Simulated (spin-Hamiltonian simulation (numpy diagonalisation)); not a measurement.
# Muon spin polarisation beside ¹H nuclei

Without an applied field, a muon's spin precesses in the fields of nearby nuclear moments. The curve is computed for a muon at rest with two ¹H nuclei 1.08 Å away that it sees at an angle of 132°, averaged over a powder.

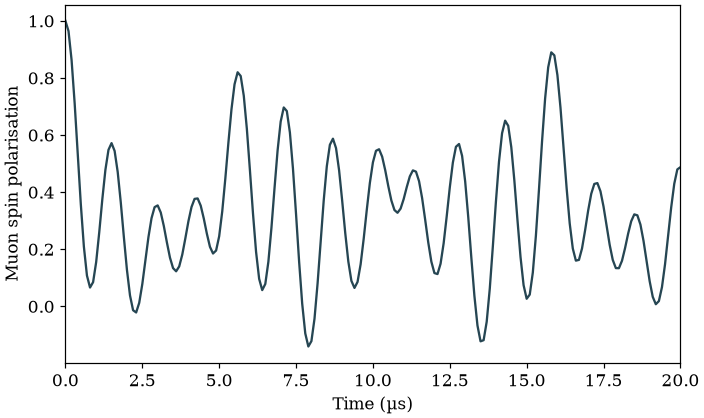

The polarisation first falls to 0.07 at 0.8 µs. Several frequencies overlap in the signal; the strongest parts are near 0.70 and 0.56 MHz. They scale with the dipolar frequency (μ₀/4π) h γ_μ γ_n / r³, 0.303 MHz for the ¹H nuclei, and so with 1/r³: with all distances 1 % longer the oscillation would be about 3 % slower. For this arrangement of nuclei a share of 0.33 doesn't oscillate.
